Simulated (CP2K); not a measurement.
# IPEA1-xTB run of C2H4SSi (SMILES S[SiH]1C=C1)

Aim: the energy difference between two shapes of C2H4SSi at IPEA1-xTB, from 2 runs. 

The results are computed with CP2K 2026.2.

5 further runs of the same task are left out: 1 that didn't finish, 4 set aside as unsound or not needed.

### Step 1. Starting point

C2H4SSi: 8 atoms, total charge 0, spin state singlet. SMILES: `S[SiH]1C=C1`. The shape is that of a GFN2-xTB optimisation. This is one conformer, not always the lowest.

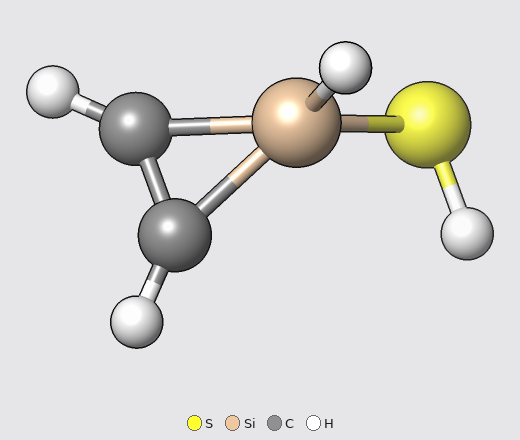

Viewed from a chosen angle; sulfur yellow, silicon light orange, carbon grey, hydrogen white.

### Step 2. Energy and gradient at IPEA1-xTB

File gas.inp:

```
&GLOBAL
    PROJECT gas
    RUN_TYPE ENERGY_FORCE
    PRINT_LEVEL MEDIUM
&END GLOBAL
&FORCE_EVAL
    METHOD QS
    &DFT
        &QS
            METHOD XTB
            EPS_DEFAULT 1.0E-10
            &XTB
                GFN_TYPE TBLITE
                &TBLITE
                    METHOD IPEA1
                &END TBLITE
                CHECK_ATOMIC_CHARGES F
            &END XTB
        &END QS
        &POISSON
            PERIODIC NONE
            POISSON_SOLVER ANALYTIC
        &END POISSON
        &SCF
            SCF_GUESS ATOMIC
            EPS_SCF 1.0E-06
            MAX_SCF 150
            ADDED_MOS 8
            &DIAGONALIZATION
                ALGORITHM STANDARD
            &END DIAGONALIZATION
            &MIXING
                METHOD DIRECT_P_MIXING
                ALPHA 0.4
            &END MIXING
        &END SCF
        &PRINT
            &MOMENTS
                PERIODIC F
                REFERENCE COM
                MAX_MOMENT 1
            &END MOMENTS
            &MO ON
                ENERGIES T
                OCCUPATION_NUMBERS T
                NDIGITS 6
                &EACH
                    QS_SCF 0
                &END EACH
                ADD_LAST NUMERIC
            &END MO
            &HIRSHFELD OFF
            &END HIRSHFELD
        &END PRINT
    &END DFT
    &SUBSYS
        &CELL
            ABC 15.7 15.9 15.4
            PERIODIC NONE
        &END CELL
        &COORD
            S      5.995215     9.353855     6.774500
            Si     7.339285     8.781385     8.356680
            C      8.735715     7.614575     7.966160
            C      7.738025     6.980425     8.593650
            H      6.918935     9.918495     6.009270
            H      7.351445     9.792235     9.390730
            H      9.704785     7.350935     7.583240
            H      7.544165     5.981505     8.938340
        &END COORD
    &END SUBSYS
    &PRINT
        &FORCES ON
        &END FORCES
    &END PRINT
&END FORCE_EVAL
```

Started as:

```console
OMP_NUM_THREADS=1 cp2k.psmp gas.inp > gas.out
```

Output:

```text
CP2K| version string:                                       CP2K version 2026.2
 CP2K| Input file name                                                   gas.inp

 GLOBAL| Basis set file name                                           BASIS_SET
 GLOBAL| Potential file name                                           POTENTIAL
 GLOBAL| Coordinate file name                                      __STD_INPUT__
 GLOBAL| Method name                                                        CP2K
 GLOBAL| Project name                                                        gas
 GLOBAL| Run type                                                   ENERGY_FORCE
 GLOBAL| FFT library                                                       FFTW3
 GLOBAL| Diagonalization library                                       ScaLAPACK
 GLOBAL| Global print level                                               MEDIUM
 GLOBAL| Total number of message passing processes                             1
 GLOBAL| Number of threads for this process                                    1
 GLOBAL| CPU model name                          AMD EPYC 9R45 96-Core Processor

 CELL| Volume [angstrom^3]:                                          3844.302000
 CELL| Vector a [angstrom]:      15.700     0.000     0.000   |a| =    15.700000
 CELL| Vector b [angstrom]:       0.000    15.900     0.000   |b| =    15.900000
 CELL| Vector c [angstrom]:       0.000     0.000    15.400   |c| =    15.400000
 CELL| Angle (b,c), alpha [degree]:                                    90.000000
 CELL| Angle (a,c), beta  [degree]:                                    90.000000
 CELL| Angle (a,b), gamma [degree]:                                    90.000000
 CELL| Numerically orthorhombic:                                             YES
 CELL| Periodicity                                                          NONE

 GENERATE|  Preliminary Number of Bonds generated:                             0
 GENERATE|  Achieved consistency in connectivity generation.

                  #####   #####        #     #   #     #       #
                 #     # #     #      #    ##### #     #   # #####  ####
                 #     # #           #       #   ###   #       #   #    #
                 #     #  #####     #        #   #  #  #   #   #   ######
                 #   # #       #   #         #   #   # #   #   #   #
                 #    #  #     #  #          #   #  #  # # #   #    #   #
                  #### #  #####  #           #   ###   ##  #   #     ###

                                   IPEA1-xTB
                                 Version 0.0

 xTB| Parameter file                                             xTB1_parameters
 xTB| Basis expansion STO-NG                                                   6
 xTB| Basis expansion STO-NG for Hydrogen                                      4
 xTB| Repulsive pair potential accuracy                               0.1000E-09
 xTB| Repulsive enhancement factor                                      0.000000
 xTB| Halogen interaction potential                                            T
 xTB| Halogen interaction potential cutoff radius                         20.000
 xTB| Nonbonded interactions                                                   F
 xTB| vdW potential type:                                              DFTD3(BJ)
 xTB| D3 Dispersion: Parameter                                         dftd3.dat
 xTB| Huckel constants ks kp kd                        1.850     2.250     2.000
 xTB| Huckel constants ksp k2sh                                  2.080     2.850
 xTB| Mataga-Nishimoto exponent                                            2.000
 xTB| Repulsion potential exponent                                         1.500
 xTB| Coordination number scaling kcn(s) kcn(p) kc     0.006    -0.003    -0.005
 xTB| Electronegativity scaling                                           -0.007
 xTB| Halogen potential scaling kxr kx2                          1.300     0.440
 xTB| SCC mixer:                                                       AUTO
 xTB| tblite accuracy:                                                 1.000E+00
 xTB| tblite SCC mixer damping:                                            0.400
 xTB| tblite SCC mixer iterations:                                           250
 xTB| tblite SCC mixer memory:                                               250
 xTB| tblite SCC mixer solver:                                         GVD
 xTB| tblite SCC mixer omega0:                                         1.000E-02
 xTB| tblite SCC mixer min weight:                                     1.000E+00
 xTB| tblite SCC mixer max weight:                                     1.000E+05
 xTB| tblite SCC mixer weight factor:                                  1.000E-02

 ATOMIC KIND INFORMATION

  1. Atomic kind: S                                     Number of atoms:       1

     Orbital Basis Set                                                 S _STO-6G

       Number of orbital shell sets:                                           3
       Number of orbital shells:                                               3
       Number of primitive Cartesian functions:                               16
       Number of Cartesian basis functions:                                   10
       Number of spherical basis functions:                                    9
       Norm type:                                                              3

     AE Potential information for                                         Sulfur
       Gaussian exponent of the core charge distribution:               1.922338
       Electronic configuration (s p d ...):                       2   4   0   0

[... 96 lines left out ...]
 PW_GRID|   Bounds   1             -7       7                Points:          15
 PW_GRID|   Bounds   2             -7       7                Points:          15
 PW_GRID|   Bounds   3             -7       7                Points:          15
 PW_GRID| Volume element (a.u.^3)   7.687         Volume (a.u.^3)     25942.6361
 PW_GRID| Grid span                                                    FULLSPACE

 POISSON| Solver                                                        ANALYTIC
 POISSON| Periodicity                                                       NONE

 Extrapolation method: initial_guess

 Number of electrons:                                                         22
 Number of occupied orbitals:                                                 11
 Number of molecular orbitals:                                                36

 Number of orbital functions:                                                 36
 Number of independent orbital functions:                                     36

 SCF WAVEFUNCTION OPTIMIZATION

  Step     Update method      Time    Convergence         Total energy    Change
  ------------------------------------------------------------------------------
     1 TBLite/Diag 0.40E+00    0.0     0.32517141       -12.3493062058 -1.23E+01
     2 TBLite/Diag 0.40E+00    0.0     0.45408432       -12.4234661742 -7.42E-02
     3 TBLite/Diag 0.40E+00    0.0     0.15014833       -12.6396686197 -2.16E-01
     4 TBLite/Diag 0.40E+00    0.0     0.03643282       -12.6446066969 -4.94E-03
     5 TBLite/Diag 0.40E+00    0.0     0.02229428       -12.6445560806  5.06E-05
     6 TBLite/Diag 0.40E+00    0.0     0.01230208       -12.6449146571 -3.59E-04
     7 TBLite/Diag 0.40E+00    0.0     0.00324712       -12.6449111598  3.50E-06
     8 TBLite/Diag 0.40E+00    0.0     0.00247448       -12.6449220553 -1.09E-05
     9 TBLite/Diag 0.40E+00    0.0     0.00042539       -12.6449236661 -1.61E-06
    10 TBLite/Diag 0.40E+00    0.0     0.00027721       -12.6449239848 -3.19E-07
    11 TBLite/Diag 0.40E+00    0.0     0.00000570       -12.6449239849 -1.36E-10
    12 TBLite/Diag 0.40E+00    0.0     0.00000028       -12.6449239849  5.77E-13

  *** SCF run converged in    12 steps ***

  Core Hamiltonian energy:                                    -12.84007410806506
  Repulsive potential energy:                                   0.19152054580114
  Electrostatic energy:                                         0.00650682450142
  Self-consistent dispersion energy:                            0.00000000000000
  Non-self consistent dispersion energy:                       -0.00287724716954
  Correction for halogen bonding:                               0.00000000000000
  Electronic entropic energy:                                  -0.00000000000000
  Fermi energy:                                                -0.26362739466871

  Total energy:                                               -12.64492398493203
  Total energy (extrapolated to T->0):                        -12.64492398493203

 MULLIKEN POPULATION ANALYSIS

  # Atom   Element   Kind        Atomic population                    Net charge
       1     S          1                 6.209992                     -0.209992
       2     Si         2                 3.859924                      0.140076
       3     C          3                 4.065364                     -0.065364
[... 4 lines of this table left out ...]
       8     H          4                 0.957760                      0.042240
 # Total charge                          22.000000                     -0.000000

 TB_DIPOLE| Dipole type                                             non-periodic
 TB_DIPOLE| Ref. Point [Bohr]      13.45452315      16.17904054      14.63289688
 TB_DIPOLE| Moment [a.u.]           0.40219111       0.04646655      -0.03264357
 TB_DIPOLE| Moment [Debye]          1.02226775       0.11810619      -0.08297167
 TB_DIPOLE| Derivative [a.u.]       0.00000000       0.00000000       0.00000000

 MO| EIGENVALUES AND OCCUPATION NUMBERS
 MO|
 MO|  Index      Eigenvalue [a.u.]        Eigenvalue [eV]             Occupation
 MO|      1              -0.901499             -24.531045               2.000000
 MO|      2              -0.803516             -21.864771               2.000000
 MO|      3              -0.653470             -17.781817               2.000000
[... 32 lines of this table left out ...]
 MO|     36              38.013330            1034.395316               0.000000
 MO| Sum:                                                              22.000000
 MO| E(Fermi):           -0.263627 a.u.         -7.173666 eV
 MO| Band gap:            0.161054 a.u.          4.382516 eV

 ENERGY| Total FORCE_EVAL ( QS ) energy [hartree]            -12.644923984932030

 FORCES| Atomic forces [hartree/bohr]
 FORCES|   Atom     x               y               z               |f|
 FORCES|      1  2.20618075E-02 -2.45079355E-03  1.63417896E-02   2.75641765E-02
 FORCES|      2 -1.16690617E-02  4.24721577E-03 -1.76936970E-02   2.16164927E-02
 FORCES|      3  2.07806955E-02  3.41177395E-02 -1.42716102E-02   4.24209418E-02
[... 5 lines of this table left out ...]
 FORCES| Sum     2.60208521E-16  1.74339709E-16  5.85469173E-17
 FORCES| Total atomic force                                       3.18638589E-16

 MEMORY| Estimated peak process memory [MiB]                                 193

 -------------------------------------------------------------------------------
 ----                             MULTIGRID INFO                            ----
 -------------------------------------------------------------------------------
 total grid count     :          4160              cutoff [a.u.]            1.00

 -------------------------------------------------------------------------------
 -                                                                             -
 -                                T I M I N G                                  -
 -                                                                             -
 -------------------------------------------------------------------------------
 SUBROUTINE                       CALLS  ASD         SELF TIME        TOTAL TIME
                                MAXIMUM       AVERAGE  MAXIMUM  AVERAGE  MAXIMUM
 CP2K                                 1  1.0    0.003    0.003    0.029    0.029
 qs_forces                            1  2.0    0.000    0.000    0.020    0.020
 qs_energies                          1  3.0    0.000    0.000    0.017    0.017
 scf_env_do_scf                       1  4.0    0.000    0.000    0.013    0.013
 scf_env_do_scf_inner_loop           12  5.0    0.001    0.001    0.013    0.013
 qs_scf_new_mos                      12  6.0    0.000    0.000    0.012    0.012
 cp_dbcsr_plus_fm_fm_t               14  7.9    0.000    0.000    0.007    0.007
 calculate_dm_sparse                 13  7.0    0.000    0.000    0.006    0.006
 qs_init_subsys                       1  2.0    0.001    0.001    0.006    0.006
 dbcsr_multiply_generic              14  8.9    0.000    0.000    0.005    0.005
 make_m2s                            28  9.9    0.000    0.000    0.003    0.003
 eigensolver                         13  7.0    0.000    0.000    0.003    0.003
 qs_env_setup                         1  3.0    0.000    0.000    0.003    0.003
 copy_dbcsr_to_fm                    25  7.4    0.000    0.000    0.003    0.003
 qs_env_rebuild_pw_env                3  3.7    0.000    0.000    0.002    0.002
 -------------------------------------------------------------------------------

 -------------------------------------------------------------------------------
```

Wall time 0.82 s (1 thread of AMD EPYC 9R45 (Zen 5), shared host); peak memory 0.19 GiB.

(Continued in part 2 of 2.)
